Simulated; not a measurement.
## Molecular dynamics of Si$_{2}$H$_{5}$OF$_{3}$ (part 1 of 3)

System: Si$_{2}$H$_{5}$OF$_{3}$.
Method: RKS B3LYP-D4/def2-SVP.

It belongs to a series of runs on one base structure; here: dynamics from the highest image of the converged band. Figures and captions count atoms from 1; the log counts them from 0 in places.

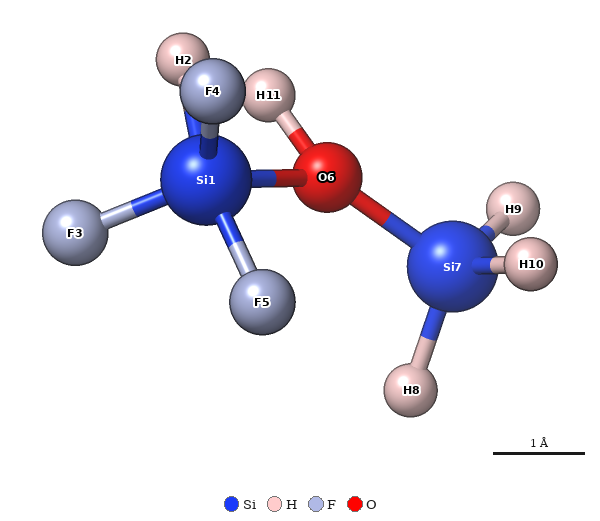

**Figure 1.** The structure as given in the input (ball-and-stick view, seen at a tilt; atoms are numbered from 1 in the order of the input).

Input
```yaml
crystal:
  periodic: [false, false, false]
  atoms:
    - { symbol: Si, position_ang: [-0.179416, 0.129687, -0.072772] }
    - { symbol: H, position_ang: [-0.179188, 0.695787, 1.511862] }
    - { symbol: F, position_ang: [1.155309, -0.722409, 0.233875] }
    - { symbol: F, position_ang: [0.009283, 1.637265, -0.612627] }
    - { symbol: F, position_ang: [-0.601674, -0.586597, -1.484701] }
    - { symbol: O, position_ang: [-1.745626, -0.347226, 0.6556] }
    - { symbol: Si, position_ang: [-3.143647, -1.202949, 0.103906] }
    - { symbol: H, position_ang: [-2.728929, -2.574573, -0.270406] }
    - { symbol: H, position_ang: [-4.064219, -1.212094, 1.267589] }
    - { symbol: H, position_ang: [-3.719787, -0.460201, -1.04053] }
    - { symbol: H, position_ang: [-1.194806, 0.210511, 1.495503] }
basis:
  gaussian: { orbitals: def2-SVP }
hamiltonian:
  xc: b3lyp
  dispersion: d4
md:
  timestep: 0.5
  n_steps: 200
  ensemble: nve
  temperature: 300.0
  initial_velocities: maxwell_boltzmann
  seed: 10920
```

Machine: 4 threads of Arm Neoverse V1, 24 GiB of memory available, shared host.

Launch command:
```bash
dft run input.yaml --threads 4 --pin off --max-ram 5120MiB --backend cpu --events-out ev --progress --plain --runs-dir out
```

What the program printed
```
Engine: dft, aarch64-unknown-linux-gnu
Functional definition: B3LYP
  parameter a0 = 0.2
  parameter ax = 0.72
  parameter ac = 0.81
  exchange = (1 - a0 - ax)*slater_x + ax*b88_x + a0*exact_x
  correlation = (1 - ac)*vwn_rpa_c + ac*lyp_c
1168 factors; integrals over basis functions are off by at most 3.7e-4 eV
mean field evaluation 1: about -26020.4449 eV, gradient 6.4e1 eV
mean field evaluation 2: about -26011.4148 eV, gradient 9.9e1 eV
mean field evaluation 4: about -26026.7318 eV, gradient 4.1e0 eV
mean field evaluation 8: about -26026.7666 eV, gradient 1.4e-1 eV
mean field -26026.76663651 eV, -956.4660323156 hartree, gradient 5.8e-5 eV, S^2 0.000000; 0 other end points of the search recorded, 0 dependent functions left out
the calculation of the forces begins
reference -26026.76689887 eV, -956.4660419572 hartree; 34, 34 occupied and 83, 83 virtual orbitals, 1168 factors
md step     0: t =     0.00 fs  T =   300.0 K  F+E_penalty+E_count = -26027.14685351 eV  E_kin = 0.349002 eV  conserved = -26026.79785152 eV  (25 SCF iters)
these checks for a lower state are left out or cut short: starts, cluster_reference, orbital_swaps, neighbouring_geometries, increment
1168 factors; integrals over basis functions are off by at most 3.7e-4 eV
mean field evaluation 16: about -26026.7548 eV, gradient 7.8e-1 eV
mean field -26026.76444341 eV, -956.4659517208 hartree, gradient 7.2e-5 eV, S^2 0.000000; 0 other end points of the search recorded, 0 dependent functions left out
the calculation of the forces begins
reference -26026.76470580 eV, -956.4659613633 hartree; 34, 34 occupied and 83, 83 virtual orbitals, 1168 factors
md step     1: t =     0.50 fs  T =   298.0 K  F+E_penalty+E_count = -26027.14455307 eV  E_kin = 0.346709 eV  conserved = -26026.79784452 eV  (26 SCF iters, 3 dispersion substeps)
[... from here on the SCF iterations and repeated set-up lines of each step are left out, up to the last step ...]
md step     2: t =     1.00 fs  T =   292.0 K  F+E_penalty+E_count = -26027.13752820 eV  E_kin = 0.339731 eV  conserved = -26026.79779766 eV  (26 SCF iters, 3 dispersion substeps)
md step     3: t =     1.50 fs  T =   282.7 K  F+E_penalty+E_count = -26027.12656727 eV  E_kin = 0.328850 eV  conserved = -26026.79771712 eV  (26 SCF iters, 3 dispersion substeps)
md step     4: t =     2.00 fs  T =   271.1 K  F+E_penalty+E_count = -26027.11298506 eV  E_kin = 0.315370 eV  conserved = -26026.79761487 eV  (26 SCF iters, 3 dispersion substeps)
md step     5: t =     2.50 fs  T =   258.7 K  F+E_penalty+E_count = -26027.09843028 eV  E_kin = 0.300923 eV  conserved = -26026.79750760 eV  (26 SCF iters, 3 dispersion substeps)
md step     6: t =     3.00 fs  T =   246.9 K  F+E_penalty+E_count = -26027.08462407 eV  E_kin = 0.287210 eV  conserved = -26026.79741362 eV  (26 SCF iters, 3 dispersion substeps)
md step     7: t =     3.50 fs  T =   237.0 K  F+E_penalty+E_count = -26027.07307928 eV  E_kin = 0.275732 eV  conserved = -26026.79734682 eV  (26 SCF iters, 3 dispersion substeps)
md step     8: t =     4.00 fs  T =   230.0 K  F+E_penalty+E_count = -26027.06487042 eV  E_kin = 0.267554 eV  conserved = -26026.79731634 eV  (26 SCF iters, 3 dispersion substeps)
md step     9: t =     4.50 fs  T =   226.2 K  F+E_penalty+E_count = -26027.06049740 eV  E_kin = 0.263175 eV  conserved = -26026.79732255 eV  (26 SCF iters, 3 dispersion substeps)
md step    10: t =     5.00 fs  T =   225.7 K  F+E_penalty+E_count = -26027.05987924 eV  E_kin = 0.262521 eV  conserved = -26026.79735835 eV  (25 SCF iters, 3 dispersion substeps)
md step    11: t =     5.50 fs  T =   227.8 K  F+E_penalty+E_count = -26027.06246471 eV  E_kin = 0.265054 eV  conserved = -26026.79741056 eV  (26 SCF iters, 3 dispersion substeps)
md step    12: t =     6.00 fs  T =   232.1 K  F+E_penalty+E_count = -26027.06742845 eV  E_kin = 0.269962 eV  conserved = -26026.79746634 eV  (26 SCF iters, 3 dispersion substeps)
md step    13: t =     6.50 fs  T =   237.6 K  F+E_penalty+E_count = -26027.07388949 eV  E_kin = 0.276377 eV  conserved = -26026.79751243 eV  (26 SCF iters, 3 dispersion substeps)
md step    14: t =     7.00 fs  T =   243.8 K  F+E_penalty+E_count = -26027.08111621 eV  E_kin = 0.283577 eV  conserved = -26026.79753970 eV  (26 SCF iters, 3 dispersion substeps)
md step    15: t =     7.50 fs  T =   250.3 K  F+E_penalty+E_count = -26027.08867382 eV  E_kin = 0.291130 eV  conserved = -26026.79754368 eV  (26 SCF iters, 3 dispersion substeps)
md step    16: t =     8.00 fs  T =   257.0 K  F+E_penalty+E_count = -26027.09649988 eV  E_kin = 0.298975 eV  conserved = -26026.79752492 eV  (24 SCF iters, 3 dispersion substeps)
md step    17: t =     8.50 fs  T =   264.3 K  F+E_penalty+E_count = -26027.10490210 eV  E_kin = 0.307413 eV  conserved = -26026.79748902 eV  (25 SCF iters, 3 dispersion substeps)
md step    18: t =     9.00 fs  T =   272.5 K  F+E_penalty+E_count = -26027.11447969 eV  E_kin = 0.317036 eV  conserved = -26026.79744410 eV  (25 SCF iters, 3 dispersion substeps)
md step    19: t =     9.50 fs  T =   282.4 K  F+E_penalty+E_count = -26027.12598511 eV  E_kin = 0.328582 eV  conserved = -26026.79740286 eV  (26 SCF iters, 3 dispersion substeps)
md step    20: t =    10.00 fs  T =   294.6 K  F+E_penalty+E_count = -26027.14013404 eV  E_kin = 0.342756 eV  conserved = -26026.79737789 eV  (24 SCF iters, 3 dispersion substeps)
md step    21: t =    10.50 fs  T =   309.5 K  F+E_penalty+E_count = -26027.15740628 eV  E_kin = 0.360026 eV  conserved = -26026.79738021 eV  (25 SCF iters, 3 dispersion substeps)
md step    22: t =    11.00 fs  T =   327.0 K  F+E_penalty+E_count = -26027.17787809 eV  E_kin = 0.380464 eV  conserved = -26026.79741437 eV  (25 SCF iters, 3 dispersion substeps)
md step    23: t =    11.50 fs  T =   347.0 K  F+E_penalty+E_count = -26027.20114752 eV  E_kin = 0.403672 eV  conserved = -26026.79747568 eV  (25 SCF iters, 3 dispersion substeps)
md step    24: t =    12.00 fs  T =   368.6 K  F+E_penalty+E_count = -26027.22639844 eV  E_kin = 0.428848 eV  conserved = -26026.79755027 eV  (25 SCF iters, 3 dispersion substeps)
md step    25: t =    12.50 fs  T =   391.1 K  F+E_penalty+E_count = -26027.25260378 eV  E_kin = 0.454985 eV  conserved = -26026.79761922 eV  (25 SCF iters, 3 dispersion substeps)
md step    26: t =    13.00 fs  T =   413.6 K  F+E_penalty+E_count = -26027.27879375 eV  E_kin = 0.481125 eV  conserved = -26026.79766914 eV  (24 SCF iters, 3 dispersion substeps)
md step    27: t =    13.50 fs  T =   435.4 K  F+E_penalty+E_count = -26027.30424075 eV  E_kin = 0.506538 eV  conserved = -26026.79770304 eV  (25 SCF iters, 3 dispersion substeps)
md step    28: t =    14.00 fs  T =   456.2 K  F+E_penalty+E_count = -26027.32842106 eV  E_kin = 0.530682 eV  conserved = -26026.79773856 eV  (25 SCF iters, 3 dispersion substeps)
md step    29: t =    14.50 fs  T =   475.3 K  F+E_penalty+E_count = -26027.35076966 eV  E_kin = 0.552974 eV  conserved = -26026.79779591 eV  (25 SCF iters, 3 dispersion substeps)
md step    30: t =    15.00 fs  T =   492.2 K  F+E_penalty+E_count = -26027.37043255 eV  E_kin = 0.572557 eV  conserved = -26026.79787538 eV  (24 SCF iters, 3 dispersion substeps)
md step    31: t =    15.50 fs  T =   505.7 K  F+E_penalty+E_count = -26027.38630092 eV  E_kin = 0.588351 eV  conserved = -26026.79795034 eV  (25 SCF iters, 3 dispersion substeps)
md step    32: t =    16.00 fs  T =   515.3 K  F+E_penalty+E_count = -26027.39740620 eV  E_kin = 0.599422 eV  conserved = -26026.79798442 eV  (25 SCF iters, 3 dispersion substeps)
md step    33: t =    16.50 fs  T =   520.5 K  F+E_penalty+E_count = -26027.40344444 eV  E_kin = 0.605489 eV  conserved = -26026.79795550 eV  (24 SCF iters, 3 dispersion substeps)
md step    34: t =    17.00 fs  T =   522.0 K  F+E_penalty+E_count = -26027.40508596 eV  E_kin = 0.607217 eV  conserved = -26026.79786878 eV  (25 SCF iters, 3 dispersion substeps)
md step    35: t =    17.50 fs  T =   521.0 K  F+E_penalty+E_count = -26027.40387145 eV  E_kin = 0.606118 eV  conserved = -26026.79775377 eV  (24 SCF iters, 3 dispersion substeps)
md step    36: t =    18.00 fs  T =   519.3 K  F+E_penalty+E_count = -26027.40174127 eV  E_kin = 0.604091 eV  conserved = -26026.79764992 eV  (25 SCF iters, 3 dispersion substeps)
md step    37: t =    18.50 fs  T =   518.2 K  F+E_penalty+E_count = -26027.40041495 eV  E_kin = 0.602823 eV  conserved = -26026.79759157 eV  (25 SCF iters, 3 dispersion substeps)
md step    38: t =    19.00 fs  T =   518.6 K  F+E_penalty+E_count = -26027.40085950 eV  E_kin = 0.603265 eV  conserved = -26026.79759418 eV  (24 SCF iters, 3 dispersion substeps)
md step    39: t =    19.50 fs  T =   520.4 K  F+E_penalty+E_count = -26027.40303040 eV  E_kin = 0.605376 eV  conserved = -26026.79765437 eV  (24 SCF iters, 3 dispersion substeps)
md step    40: t =    20.00 fs  T =   522.8 K  F+E_penalty+E_count = -26027.40594603 eV  E_kin = 0.608199 eV  conserved = -26026.79774695 eV  (25 SCF iters, 3 dispersion substeps)
md step    41: t =    20.50 fs  T =   524.6 K  F+E_penalty+E_count = -26027.40810030 eV  E_kin = 0.610269 eV  conserved = -26026.79783141 eV  (26 SCF iters, 3 dispersion substeps)
md step    42: t =    21.00 fs  T =   524.6 K  F+E_penalty+E_count = -26027.40811763 eV  E_kin = 0.610254 eV  conserved = -26026.79786327 eV  (25 SCF iters, 3 dispersion substeps)
md step    43: t =    21.50 fs  T =   522.3 K  F+E_penalty+E_count = -26027.40546501 eV  E_kin = 0.607655 eV  conserved = -26026.79781027 eV  (25 SCF iters, 3 dispersion substeps)
md step    44: t =    22.00 fs  T =   518.6 K  F+E_penalty+E_count = -26027.40094530 eV  E_kin = 0.603271 eV  conserved = -26026.79767384 eV  (24 SCF iters, 3 dispersion substeps)
md step    45: t =    22.50 fs  T =   515.0 K  F+E_penalty+E_count = -26027.39666526 eV  E_kin = 0.599169 eV  conserved = -26026.79749661 eV  (25 SCF iters, 3 dispersion substeps)
md step    46: t =    23.00 fs  T =   514.0 K  F+E_penalty+E_count = -26027.39535885 eV  E_kin = 0.598009 eV  conserved = -26026.79734965 eV  (25 SCF iters, 3 dispersion substeps)
md step    47: t =    23.50 fs  T =   517.5 K  F+E_penalty+E_count = -26027.39929971 eV  E_kin = 0.602008 eV  conserved = -26026.79729166 eV  (25 SCF iters, 3 dispersion substeps)
md step    48: t =    24.00 fs  T =   526.1 K  F+E_penalty+E_count = -26027.40939141 eV  E_kin = 0.612056 eV  conserved = -26026.79733561 eV  (26 SCF iters, 3 dispersion substeps)
md step    49: t =    24.50 fs  T =   539.4 K  F+E_penalty+E_count = -26027.42496430 eV  E_kin = 0.627521 eV  conserved = -26026.79744320 eV  (25 SCF iters, 3 dispersion substeps)
md step    50: t =    25.00 fs  T =   556.0 K  F+E_penalty+E_count = -26027.44434938 eV  E_kin = 0.646795 eV  conserved = -26026.79755433 eV  (26 SCF iters, 3 dispersion substeps)
md step    51: t =    25.50 fs  T =   574.3 K  F+E_penalty+E_count = -26027.46578563 eV  E_kin = 0.668158 eV  conserved = -26026.79762789 eV  (26 SCF iters, 3 dispersion substeps)
md step    52: t =    26.00 fs  T =   593.5 K  F+E_penalty+E_count = -26027.48808145 eV  E_kin = 0.690426 eV  conserved = -26026.79765571 eV  (26 SCF iters, 3 dispersion substeps)
md step    53: t =    26.50 fs  T =   613.0 K  F+E_penalty+E_count = -26027.51076017 eV  E_kin = 0.713102 eV  conserved = -26026.79765839 eV  (26 SCF iters, 3 dispersion substeps)
md step    54: t =    27.00 fs  T =   632.7 K  F+E_penalty+E_count = -26027.53376378 eV  E_kin = 0.736100 eV  conserved = -26026.79766422 eV  (25 SCF iters, 3 dispersion substeps)
md step    55: t =    27.50 fs  T =   652.7 K  F+E_penalty+E_count = -26027.55699922 eV  E_kin = 0.759302 eV  conserved = -26026.79769735 eV  (26 SCF iters, 3 dispersion substeps)
md step    56: t =    28.00 fs  T =   672.4 K  F+E_penalty+E_count = -26027.57996247 eV  E_kin = 0.782197 eV  conserved = -26026.79776518 eV  (26 SCF iters, 3 dispersion substeps)
md step    57: t =    28.50 fs  T =   690.9 K  F+E_penalty+E_count = -26027.60159755 eV  E_kin = 0.803739 eV  conserved = -26026.79785876 eV  (26 SCF iters, 3 dispersion substeps)
md step    58: t =    29.00 fs  T =   707.0 K  F+E_penalty+E_count = -26027.62042207 eV  E_kin = 0.822466 eV  conserved = -26026.79795564 eV  (26 SCF iters, 3 dispersion substeps)
md step    59: t =    29.50 fs  T =   719.4 K  F+E_penalty+E_count = -26027.63488880 eV  E_kin = 0.836866 eV  conserved = -26026.79802265 eV  (25 SCF iters, 3 dispersion substeps)
md step    60: t =    30.00 fs  T =   727.1 K  F+E_penalty+E_count = -26027.64390313 eV  E_kin = 0.845875 eV  conserved = -26026.79802837 eV  (25 SCF iters, 3 dispersion substeps)
md step    61: t =    30.50 fs  T =   730.1 K  F+E_penalty+E_count = -26027.64732292 eV  E_kin = 0.849367 eV  conserved = -26026.79795569 eV  (25 SCF iters, 3 dispersion substeps)
md step    62: t =    31.00 fs  T =   729.3 K  F+E_penalty+E_count = -26027.64621270 eV  E_kin = 0.848394 eV  conserved = -26026.79781876 eV  (25 SCF iters, 3 dispersion substeps)
md step    63: t =    31.50 fs  T =   726.3 K  F+E_penalty+E_count = -26027.64262021 eV  E_kin = 0.844954 eV  conserved = -26026.79766574 eV  (25 SCF iters, 3 dispersion substeps)
md step    64: t =    32.00 fs  T =   723.2 K  F+E_penalty+E_count = -26027.63884278 eV  E_kin = 0.841283 eV  conserved = -26026.79755948 eV  (25 SCF iters, 3 dispersion substeps)
md step    65: t =    32.50 fs  T =   721.1 K  F+E_penalty+E_count = -26027.63648129 eV  E_kin = 0.838939 eV  conserved = -26026.79754182 eV  (24 SCF iters, 3 dispersion substeps)
md step    66: t =    33.00 fs  T =   720.5 K  F+E_penalty+E_count = -26027.63580992 eV  E_kin = 0.838203 eV  conserved = -26026.79760729 eV  (25 SCF iters, 3 dispersion substeps)
md step    67: t =    33.50 fs  T =   720.5 K  F+E_penalty+E_count = -26027.63584931 eV  E_kin = 0.838140 eV  conserved = -26026.79770923 eV  (25 SCF iters, 3 dispersion substeps)
md step    68: t =    34.00 fs  T =   719.7 K  F+E_penalty+E_count = -26027.63506452 eV  E_kin = 0.837275 eV  conserved = -26026.79778962 eV  (25 SCF iters, 3 dispersion substeps)
md step    69: t =    34.50 fs  T =   717.3 K  F+E_penalty+E_count = -26027.63222867 eV  E_kin = 0.834415 eV  conserved = -26026.79781361 eV  (26 SCF iters, 3 dispersion substeps)
md step    70: t =    35.00 fs  T =   712.8 K  F+E_penalty+E_count = -26027.62696602 eV  E_kin = 0.829187 eV  conserved = -26026.79777938 eV  (26 SCF iters, 3 dispersion substeps)
md step    71: t =    35.50 fs  T =   706.7 K  F+E_penalty+E_count = -26027.61979644 eV  E_kin = 0.822087 eV  conserved = -26026.79770915 eV  (26 SCF iters, 3 dispersion substeps)
md step    72: t =    36.00 fs  T =   699.9 K  F+E_penalty+E_count = -26027.61179986 eV  E_kin = 0.814166 eV  conserved = -26026.79763413 eV  (26 SCF iters, 3 dispersion substeps)
md step    73: t =    36.50 fs  T =   693.3 K  F+E_penalty+E_count = -26027.60413977 eV  E_kin = 0.806562 eV  conserved = -26026.79757824 eV  (26 SCF iters, 3 dispersion substeps)
md step    74: t =    37.00 fs  T =   687.8 K  F+E_penalty+E_count = -26027.59767133 eV  E_kin = 0.800117 eV  conserved = -26026.79755426 eV  (26 SCF iters, 3 dispersion substeps)
md step    75: t =    37.50 fs  T =   683.5 K  F+E_penalty+E_count = -26027.59275107 eV  E_kin = 0.795193 eV  conserved = -26026.79755827 eV  (26 SCF iters, 3 dispersion substeps)
md step    76: t =    38.00 fs  T =   680.6 K  F+E_penalty+E_count = -26027.58930908 eV  E_kin = 0.791738 eV  conserved = -26026.79757099 eV  (26 SCF iters, 3 dispersion substeps)
md step    77: t =    38.50 fs  T =   678.7 K  F+E_penalty+E_count = -26027.58715699 eV  E_kin = 0.789592 eV  conserved = -26026.79756470 eV  (26 SCF iters, 3 dispersion substeps)
md step    78: t =    39.00 fs  T =   678.1 K  F+E_penalty+E_count = -26027.58641466 eV  E_kin = 0.788896 eV  conserved = -26026.79751900 eV  (26 SCF iters, 3 dispersion substeps)
md step    79: t =    39.50 fs  T =   679.4 K  F+E_penalty+E_count = -26027.58782201 eV  E_kin = 0.790386 eV  conserved = -26026.79743613 eV  (26 SCF iters, 3 dispersion substeps)
md step    80: t =    40.00 fs  T =   683.7 K  F+E_penalty+E_count = -26027.59267354 eV  E_kin = 0.795320 eV  conserved = -26026.79735306 eV  (26 SCF iters, 3 dispersion substeps)
md step    81: t =    40.50 fs  T =   691.9 K  F+E_penalty+E_count = -26027.60223758 eV  E_kin = 0.804910 eV  conserved = -26026.79732735 eV  (25 SCF iters, 3 dispersion substeps)
md step    82: t =    41.00 fs  T =   704.4 K  F+E_penalty+E_count = -26027.61688291 eV  E_kin = 0.819482 eV  conserved = -26026.79740052 eV  (27 SCF iters, 3 dispersion substeps)
md step    83: t =    41.50 fs  T =   720.2 K  F+E_penalty+E_count = -26027.63546053 eV  E_kin = 0.837893 eV  conserved = -26026.79756717 eV  (25 SCF iters, 3 dispersion substeps)
md step    84: t =    42.00 fs  T =   737.2 K  F+E_penalty+E_count = -26027.65542412 eV  E_kin = 0.857656 eV  conserved = -26026.79776775 eV  (25 SCF iters, 3 dispersion substeps)
md step    85: t =    42.50 fs  T =   752.8 K  F+E_penalty+E_count = -26027.67372265 eV  E_kin = 0.875795 eV  conserved = -26026.79792744 eV  (25 SCF iters, 3 dispersion substeps)
md step    86: t =    43.00 fs  T =   765.0 K  F+E_penalty+E_count = -26027.68794453 eV  E_kin = 0.889949 eV  conserved = -26026.79799506 eV  (25 SCF iters, 3 dispersion substeps)
md step    87: t =    43.50 fs  T =   772.9 K  F+E_penalty+E_count = -26027.69710885 eV  E_kin = 0.899145 eV  conserved = -26026.79796342 eV  (25 SCF iters, 3 dispersion substeps)
md step    88: t =    44.00 fs  T =   777.0 K  F+E_penalty+E_count = -26027.70179208 eV  E_kin = 0.903932 eV  conserved = -26026.79786032 eV  (25 SCF iters, 3 dispersion substeps)
md step    89: t =    44.50 fs  T =   778.8 K  F+E_penalty+E_count = -26027.70368421 eV  E_kin = 0.905951 eV  conserved = -26026.79773283 eV  (25 SCF iters, 3 dispersion substeps)
md step    90: t =    45.00 fs  T =   779.8 K  F+E_penalty+E_count = -26027.70485138 eV  E_kin = 0.907225 eV  conserved = -26026.79762661 eV  (25 SCF iters, 3 dispersion substeps)
md step    91: t =    45.50 fs  T =   781.7 K  F+E_penalty+E_count = -26027.70700591 eV  E_kin = 0.909432 eV  conserved = -26026.79757357 eV  (24 SCF iters, 3 dispersion substeps)
md step    92: t =    46.00 fs  T =   785.2 K  F+E_penalty+E_count = -26027.71098992 eV  E_kin = 0.913405 eV  conserved = -26026.79758464 eV  (25 SCF iters, 3 dispersion substeps)
md step    93: t =    46.50 fs  T =   789.9 K  F+E_penalty+E_count = -26027.71659484 eV  E_kin = 0.918946 eV  conserved = -26026.79764934 eV  (25 SCF iters, 3 dispersion substeps)
md step    94: t =    47.00 fs  T =   795.1 K  F+E_penalty+E_count = -26027.72274585 eV  E_kin = 0.925010 eV  conserved = -26026.79773575 eV  (25 SCF iters, 3 dispersion substeps)
md step    95: t =    47.50 fs  T =   799.6 K  F+E_penalty+E_count = -26027.72799980 eV  E_kin = 0.930195 eV  conserved = -26026.79780506 eV  (25 SCF iters, 3 dispersion substeps)
md step    96: t =    48.00 fs  T =   802.3 K  F+E_penalty+E_count = -26027.73116175 eV  E_kin = 0.933333 eV  conserved = -26026.79782833 eV  (24 SCF iters, 3 dispersion substeps)
md step    97: t =    48.50 fs  T =   802.8 K  F+E_penalty+E_count = -26027.73174508 eV  E_kin = 0.933943 eV  conserved = -26026.79780215 eV  (24 SCF iters, 3 dispersion substeps)
md step    98: t =    49.00 fs  T =   801.4 K  F+E_penalty+E_count = -26027.73002477 eV  E_kin = 0.932271 eV  conserved = -26026.79775356 eV  (24 SCF iters, 3 dispersion substeps)
md step    99: t =    49.50 fs  T =   798.5 K  F+E_penalty+E_count = -26027.72663685 eV  E_kin = 0.928913 eV  conserved = -26026.79772360 eV  (24 SCF iters, 3 dispersion substeps)
md step   100: t =    50.00 fs  T =   794.5 K  F+E_penalty+E_count = -26027.72198951 eV  E_kin = 0.924256 eV  conserved = -26026.79773344 eV  (25 SCF iters, 3 dispersion substeps)
```

Timing: the B3LYP-D4/def2-SVP dynamics run behind this (11 atoms in its input) took 5.4 min of wall time on 4 threads of Arm Neoverse V1. The machine was shared, and the program was a development build.
